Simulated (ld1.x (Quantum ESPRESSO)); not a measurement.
# Pseudopotential generation for Co: PAW, PBE, part 2 of 2

Do these settings give a usable potential? It is generated, then checked for transferability, scattering, ghosts and hardness.

ld1.x (Quantum ESPRESSO) 7.5; PBE, scalar-relativistic. Step numbers count through all parts.

## (3) Transferability test

Co.test.in reads:

```
 &input
   title='Co', zed=27., rel=1, dft='PBE', iswitch=2,
   config='[Ar] 3d7 4s1 4p0'
 /
 &test
   file_pseudo='Co.UPF', nconf=8,
   configts(1)='3p6 3d7 4s1 4p0',
   configts(2)='3p6 3d7 4s2 4p0',
   configts(3)='3p6 3d7 4s0 4p0',
   configts(4)='3p6 3d6 4s0 4p0',
   configts(5)='3p5 3d7 4s2 4p0',
   configts(6)='3p6 3d6 4s2 4p0',
   configts(7)='3p6 3d7 4s1 4p1',
   configts(8)='3p6 3d7 4s0 4p2'
 /
```

Command:

```console
ld1.x < Co.test.in > Co.test.out
```

Co.test.out, the pseudopotential blocks:

```text
     ---------------------- Testing the pseudopotential ----------------------

     Co
     scalar relativistic calculation

     atomic number is 27.00   valence charge is 15.00
     dft =SLA  PW   PBX  PBC   lsd =0 sic =0 latt =0  beta=0.20 tr2=1.0E-14
     mesh =1193 r(mesh) =  99.89935 xmin = -7.00 dx = 0.01250

     n l     nl             e AE (Ry)        e PS (Ry)    De AE-PS (Ry)
     2 1     3P   1( 6.00)       -5.47350       -5.47351        0.00001
     3 2     3D   1( 7.00)       -1.24646       -1.24647        0.00001
     1 0     4S   1( 1.00)       -0.93803       -0.93803        0.00000
     3 1     4P   1( 0.00)       -0.54886       -0.54886       -0.00000

     eps = 9.0E-15  iter =  4

     Etot =   -2785.631149 Ry,   -1392.815574 Ha,  -37900.442564 eV
     Etotps =  -303.585591 Ry,    -151.792795 Ha,   -4130.492382 eV

     Ekin =     268.733719 Ry,     134.366860 Ha,    3656.308514 eV
     Encl =    -632.664813 Ry,    -316.332407 Ha,   -8607.843299 eV
     Ehrt =     178.588005 Ry,      89.294002 Ha,    2429.813589 eV
     Ecxc =    -118.242501 Ry,     -59.121251 Ha,   -1608.771187 eV
     (Ecc =      -4.139544 Ry,      -2.069772 Ha,     -56.321360 eV)

     ---------------------- End of pseudopotential test ----------------------

     ---------------------- Testing the pseudopotential ----------------------

     Co
     scalar relativistic calculation

     atomic number is 27.00   valence charge is 15.00
     dft =SLA  PW   PBX  PBC   lsd =0 sic =0 latt =0  beta=0.20 tr2=1.0E-14
     mesh =1193 r(mesh) =  99.89935 xmin = -7.00 dx = 0.01250

     n l     nl             e AE (Ry)        e PS (Ry)    De AE-PS (Ry)
     2 1     3P   1( 6.00)       -4.82419       -4.82753        0.00335
     3 2     3D   1( 7.00)       -0.60298       -0.60442        0.00144
     1 0     4S   1( 2.00)       -0.40202       -0.39871       -0.00330
     3 1     4P   1( 0.00)       -0.09383       -0.09318       -0.00065

     eps = 1.3E-15  iter = 23

     Etot =   -2786.294851 Ry,   -1393.147426 Ha,  -37909.472698 eV
     Etotps =  -304.247765 Ry,    -152.123882 Ha,   -4139.501718 eV
     dEtot_ae =      -0.663703 Ry
     dEtot_ps =      -0.662174 Ry,   Delta E=      -0.001529 Ry

     Ekin =     268.728095 Ry,     134.364047 Ha,    3656.231989 eV
     Encl =    -642.254394 Ry,    -321.127197 Ha,   -8738.316189 eV
     Ehrt =     187.880856 Ry,      93.940428 Ha,    2556.249265 eV
     Ecxc =    -118.602321 Ry,     -59.301160 Ha,   -1613.666783 eV
     (Ecc =      -4.139544 Ry,      -2.069772 Ha,     -56.321360 eV)

     ---------------------- End of pseudopotential test ----------------------

     ---------------------- Testing the pseudopotential ----------------------

     Co
     scalar relativistic calculation

     atomic number is 27.00   valence charge is 15.00
     dft =SLA  PW   PBX  PBC   lsd =0 sic =0 latt =0  beta=0.20 tr2=1.0E-14
     mesh =1193 r(mesh) =  99.89935 xmin = -7.00 dx = 0.01250

     n l     nl             e AE (Ry)        e PS (Ry)    De AE-PS (Ry)
     2 1     3P   1( 6.00)       -6.22769       -6.22721       -0.00048
     3 2     3D   1( 7.00)       -1.98916       -1.98881       -0.00035
     1 0     4S   1( 0.00)       -1.53869       -1.53801       -0.00068
     3 1     4P   1( 0.00)       -1.07841       -1.07857        0.00016

     eps = 5.3E-15  iter =  8

     Etot =   -2784.397424 Ry,   -1392.198712 Ha,  -37883.656885 eV
     Etotps =  -302.351688 Ry,    -151.175844 Ha,   -4113.704276 eV
     dEtot_ae =       1.233725 Ry
     dEtot_ps =       1.233903 Ry,   Delta E=      -0.000178 Ry

     Ekin =     267.526202 Ry,     133.763101 Ha,    3639.879405 eV
     Encl =    -620.498273 Ry,    -310.249136 Ha,   -8442.309084 eV
     Ehrt =     168.456172 Ry,      84.228086 Ha,    2291.962986 eV
     Ecxc =    -117.835789 Ry,     -58.917894 Ha,   -1603.237583 eV
     (Ecc =      -4.139544 Ry,      -2.069772 Ha,     -56.321360 eV)

     ---------------------- End of pseudopotential test ----------------------

     ---------------------- Testing the pseudopotential ----------------------

     Co
     scalar relativistic calculation

     atomic number is 27.00   valence charge is 15.00
     dft =SLA  PW   PBX  PBC   lsd =0 sic =0 latt =0  beta=0.20 tr2=1.0E-14
     mesh =1193 r(mesh) =  99.89935 xmin = -7.00 dx = 0.01250

     n l     nl             e AE (Ry)        e PS (Ry)    De AE-PS (Ry)
     2 1     3P   1( 6.00)       -7.62638       -7.63407        0.00768  !
     3 2     3D   1( 6.00)       -3.31966       -3.32632        0.00666  !
     1 0     4S   1( 0.00)       -2.38146       -2.38178        0.00033
     3 1     4P   1( 0.00)       -1.82341       -1.82638        0.00297

     eps = 4.2E-15  iter =  9

     Etot =   -2781.761040 Ry,   -1390.880520 Ha,  -37847.787048 eV
     Etotps =  -299.712719 Ry,    -149.856360 Ha,   -4077.799283 eV
     dEtot_ae =       3.870109 Ry
     dEtot_ps =       3.872871 Ry,   Delta E=      -0.002762 Ry

     Ekin =     264.330613 Ry,     132.165306 Ha,    3596.401202 eV
     Encl =    -598.467935 Ry,    -299.233968 Ha,   -8142.571069 eV
     Ehrt =     150.991066 Ry,      75.495533 Ha,    2054.338110 eV
     Ecxc =    -116.566463 Ry,     -58.283232 Ha,   -1585.967526 eV
     (Ecc =      -4.139544 Ry,      -2.069772 Ha,     -56.321360 eV)

     ---------------------- End of pseudopotential test ----------------------

     ---------------------- Testing the pseudopotential ----------------------

     Co
     scalar relativistic calculation

     atomic number is 27.00   valence charge is 15.00
     dft =SLA  PW   PBX  PBC   lsd =0 sic =0 latt =0  beta=0.20 tr2=1.0E-14
     mesh =1193 r(mesh) =  99.89935 xmin = -7.00 dx = 0.01250

     n l     nl             e AE (Ry)        e PS (Ry)    De AE-PS (Ry)
     2 1     3P   1( 5.00)       -6.03170       -6.04805        0.01635  !
     3 2     3D   1( 7.00)       -1.73413       -1.74653        0.01240  !
     1 0     4S   1( 2.00)       -1.07563       -1.06914       -0.00649  !
     3 1     4P   1( 0.00)       -0.63820       -0.63756       -0.00064

     eps = 3.9E-15  iter = 17

     Etot =   -2780.891001 Ry,   -1390.445501 Ha,  -37835.949570 eV
     Etotps =  -298.832919 Ry,    -149.416459 Ha,   -4065.828989 eV
     dEtot_ae =       4.740148 Ry
     dEtot_ps =       4.752672 Ry,   Delta E=      -0.012524 Ry

     Ekin =     261.055676 Ry,     130.527838 Ha,    3551.843418 eV
     Encl =    -614.217792 Ry,    -307.108896 Ha,   -8356.858787 eV
     Ehrt =     171.510106 Ry,      85.755053 Ha,    2333.513872 eV
     Ecxc =    -117.180909 Ry,     -58.590455 Ha,   -1594.327491 eV
     (Ecc =      -4.139544 Ry,      -2.069772 Ha,     -56.321360 eV)

     ---------------------- End of pseudopotential test ----------------------

     ---------------------- Testing the pseudopotential ----------------------

     Co
     scalar relativistic calculation

     atomic number is 27.00   valence charge is 15.00
     dft =SLA  PW   PBX  PBC   lsd =0 sic =0 latt =0  beta=0.20 tr2=1.0E-14
     mesh =1193 r(mesh) =  99.89935 xmin = -7.00 dx = 0.01250

     n l     nl             e AE (Ry)        e PS (Ry)    De AE-PS (Ry)
     2 1     3P   1( 6.00)       -5.95660       -5.97097        0.01438  !
     3 2     3D   1( 6.00)       -1.67487       -1.68631        0.01143  !
     1 0     4S   1( 2.00)       -1.06776       -1.06243       -0.00533  !
     3 1     4P   1( 0.00)       -0.63474       -0.63396       -0.00078

     eps = 7.5E-15  iter = 17

     Etot =   -2785.179005 Ry,   -1392.589502 Ha,  -37894.290832 eV
     Etotps =  -303.126115 Ry,    -151.563057 Ha,   -4124.240892 eV
     dEtot_ae =       0.452144 Ry
     dEtot_ps =       0.459476 Ry,   Delta E=      -0.007332 Ry

     Ekin =     267.217272 Ry,     133.608636 Ha,    3635.676196 eV
     Encl =    -625.174946 Ry,    -312.587473 Ha,   -8505.938459 eV
     Ehrt =     172.386686 Ry,      86.193343 Ha,    2345.440342 eV
     Ecxc =    -117.555126 Ry,     -58.777563 Ha,   -1599.418972 eV
     (Ecc =      -4.139544 Ry,      -2.069772 Ha,     -56.321360 eV)

     ---------------------- End of pseudopotential test ----------------------

     ---------------------- Testing the pseudopotential ----------------------

     Co
     scalar relativistic calculation

     atomic number is 27.00   valence charge is 15.00
     dft =SLA  PW   PBX  PBC   lsd =0 sic =0 latt =0  beta=0.20 tr2=1.0E-14
     mesh =1193 r(mesh) =  99.89935 xmin = -7.00 dx = 0.01250

     n l     nl             e AE (Ry)        e PS (Ry)    De AE-PS (Ry)
     2 1     3P   1( 6.00)       -4.96132       -4.96273        0.00140
     3 2     3D   1( 7.00)       -0.73593       -0.73681        0.00089
     1 0     4S   1( 1.00)       -0.48673       -0.48611       -0.00062
     3 1     4P   1( 1.00)       -0.15575       -0.15563       -0.00012

     eps = 7.0E-15  iter = 16

     Etot =   -2785.975082 Ry,   -1392.987541 Ha,  -37905.122020 eV
     Etotps =  -303.929446 Ry,    -151.964723 Ha,   -4135.170771 eV
     dEtot_ae =      -0.343934 Ry
     dEtot_ps =      -0.343855 Ry,   Delta E=      -0.000078 Ry

     Ekin =     268.944156 Ry,     134.472078 Ha,    3659.171657 eV
     Encl =    -640.308799 Ry,    -320.154400 Ha,   -8711.845028 eV
     Ehrt =     185.942853 Ry,      92.971427 Ha,    2529.881399 eV
     Ecxc =    -118.507656 Ry,     -59.253828 Ha,   -1612.378799 eV
     (Ecc =      -4.139544 Ry,      -2.069772 Ha,     -56.321360 eV)

     ---------------------- End of pseudopotential test ----------------------

     ---------------------- Testing the pseudopotential ----------------------

     Co
     scalar relativistic calculation

     atomic number is 27.00   valence charge is 15.00
     dft =SLA  PW   PBX  PBC   lsd =0 sic =0 latt =0  beta=0.20 tr2=1.0E-14
     mesh =1193 r(mesh) =  99.89935 xmin = -7.00 dx = 0.01250

     n l     nl             e AE (Ry)        e PS (Ry)    De AE-PS (Ry)
     2 1     3P   1( 6.00)       -5.07925       -5.07917       -0.00007
     3 2     3D   1( 7.00)       -0.84920       -0.84919       -0.00000
     1 0     4S   1( 0.00)       -0.55385       -0.55386        0.00001
     3 1     4P   1( 2.00)       -0.20516       -0.20517        0.00001

     eps = 3.5E-15  iter = 11

     Etot =   -2785.634942 Ry,   -1392.817471 Ha,  -37900.494175 eV
     Etotps =  -303.589389 Ry,    -151.794694 Ha,   -4130.544055 eV
     dEtot_ae =      -0.003793 Ry
     dEtot_ps =      -0.003798 Ry,   Delta E=       0.000005 Ry

     Ekin =     268.770214 Ry,     134.385107 Ha,    3656.805056 eV
     Encl =    -638.251918 Ry,    -319.125959 Ha,   -8683.859736 eV
     Ehrt =     184.322529 Ry,      92.161264 Ha,    2507.835764 eV
     Ecxc =    -118.430213 Ry,     -59.215107 Ha,   -1611.325140 eV
     (Ecc =      -4.139544 Ry,      -2.069772 Ha,     -56.321360 eV)

     ---------------------- End of pseudopotential test ----------------------
```

The tests as a table, with energies relative to 3p6 3d7 4s1 4p0.

| valence configuration | charge | ΔE all-electron (eV) | error AE − PS (meV) |
| --- | --- | --- | --- |
| 3p6 3d7 4s2 4p0 | 0 | -9.030 | -21 |
| 3p6 3d7 4s0 4p0 | +2 | 16.786 | -2.4 |
| 3p6 3d6 4s0 4p0 | +3 | 52.656 | -38 |
| 3p5 3d7 4s2 4p0 | +1 | 64.493 | -170 |
| 3p6 3d6 4s2 4p0 | +1 | 6.152 | -100 |
| 3p6 3d7 4s1 4p1 | 0 | -4.679 | -1.1 |
| 3p6 3d7 4s0 4p2 | 0 | -0.052 | +0.1 |

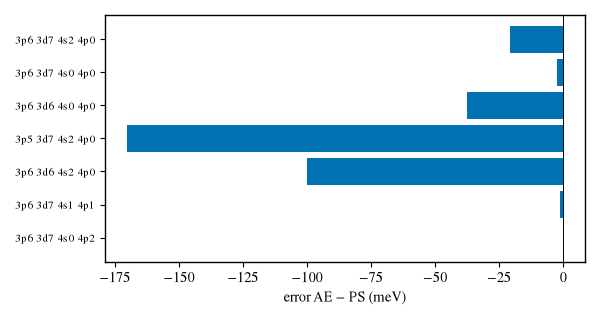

Error of the potential in each test configuration.

## (4) Does it scatter like the atom?

Taken from the files of the generation run. The phase is arctan(r·u′/u) with u = r·R, unwrapped, with energies in Ry. A pole is an energy at which the radial function vanishes at the test radius. The pseudo phase is shifted by a multiple of π to meet the all-electron one at the reference energy. Levels narrower than the energy grid can be missing from the poles. Where the grid stepped over a known ghost or core level, its pole and its step of π were put in at the level's energy. The last column is the largest difference on the grid between −1 and +1 Ry.

```tsv
channel	radius (bohr)	reference (Ry)	poles AE	poles PS	window around the reference with phases within 0.05 rad (Ry)	largest difference near zero (rad)
s	2.55	-0.94	0.84	-1.25, 0.85	above -1.2	0.001
p	2.55	-0.55	-5.46, 1.89	-5.46, 1.78	below 3.0	0.005
d	2.55	-1.25	-1.14, 3.70	-1.14, 3.70	the whole range	0.000
```

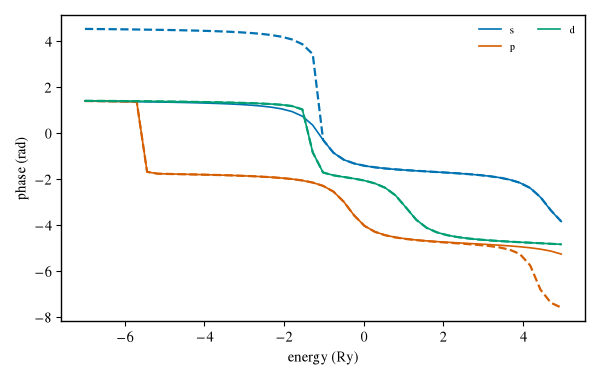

Phases by channel: all-electron solid, pseudo dashed.

## (5) Plane-wave convergence, by spherical Bessel functions

A separate test, outside the generator: the pseudo-atom's Hamiltonian at the reference potential is diagonalised in spherical Bessel functions j_l(qr) that vanish at 20 bohr, with q² up to the cutoff.

All-electron valence levels (Ry): 4s -0.9380, 3p -5.4735, 4p -0.5489, 3d -1.2465. The lowest levels of each channel (Ry) by cutoff; the last column sums, over occupied levels, occupation times the distance from the level at 400 Ry. A positive value at high cutoff is not a bound level.

```tsv
cutoff (Ry)	s #1	s #2	p #1	p #2	d #1	f #1	Σ f·Δε (mRy)
8	-0.9379	-0.2510	-0.6638	-0.1801	-0.2313	-0.0529	35965.0
21	-0.9380	-0.2517	-5.4463	-0.5487	-0.2740	-0.0529	6971.0
45	-1.2013	-0.9380	-5.4734	-0.5489	-0.5928	-0.0529	4576.4
80	-1.2487	-0.9380	-5.4735	-0.5489	-1.1806	-0.0529	461.2
120	-1.2490	-0.9381	-5.4735	-0.5489	-1.2451	-0.0529	9.7
140	-1.2490	-0.9381	-5.4735	-0.5489	-1.2454	-0.0529	8.2
200	-1.2490	-0.9381	-5.4735	-0.5489	-1.2464	-0.0529	1.0
260	-1.2490	-0.9381	-5.4735	-0.5489	-1.2464	-0.0529	0.6
400	-1.2490	-0.9381	-5.4735	-0.5489	-1.2465	-0.0529	0.0
```

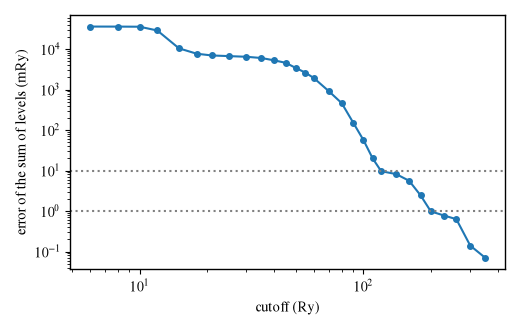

Occupation-weighted error of the valence levels against the cutoff; the dotted lines mark 10 and 1 mRy.

The sum stays within 10 mRy from 120 Ry and within 1 mRy from 200 Ry. The sum leaves out empty levels, which can need more. Ghost test: ghost state, bound below the all-electron valence or empty levels of the same l: s at -17.0 eV.

## (6) Summary of results

What follows sums up all 2 parts.

| quantity | value |
| --- | --- |
| cutoffs for 10 and 1 mRy, occupied levels | 120 Ry and 200 Ry |
| bound ghosts | s at -16.99 eV |
| largest test error (AE − PS) | -170 meV, for 3p5 3d7 4s2 4p0 |
| largest phase difference near zero energy, channels read | 0.005 rad |
| lowest eigenvalue of the overlap (Bessel basis) | 0.522 (s) |
| density cutoff estimated by the generator | 548 Ry |

**Reading.** A bound ghost (s) makes it unfit for use: electrons can fall into a state that the atom doesn't have. By total energies transferability is fair for so large an energy: the largest error is 170 meV on 64.5 eV, for 3p5 3d7 4s2 4p0. That test lies far up in energy; among those under 40 eV, nearer to bonding, the largest error is 100 meV. By its cutoff, 120 Ry for the looser tolerance, it is hard. The slowest occupied level is 3d: taken alone it needs 160 Ry to come within 1 mRy, against 30 Ry for 3p. Near zero energy the phases of the channels with partial waves agree within 0.005 rad. The pseudo curves have a pole with no partner nearby in the atom's: s at -1.25 Ry. These are tests on the free atom; a crystal test is still owed.

Cost: the calculation behind this took 1.6 s of wall time on one thread (processor not recorded).
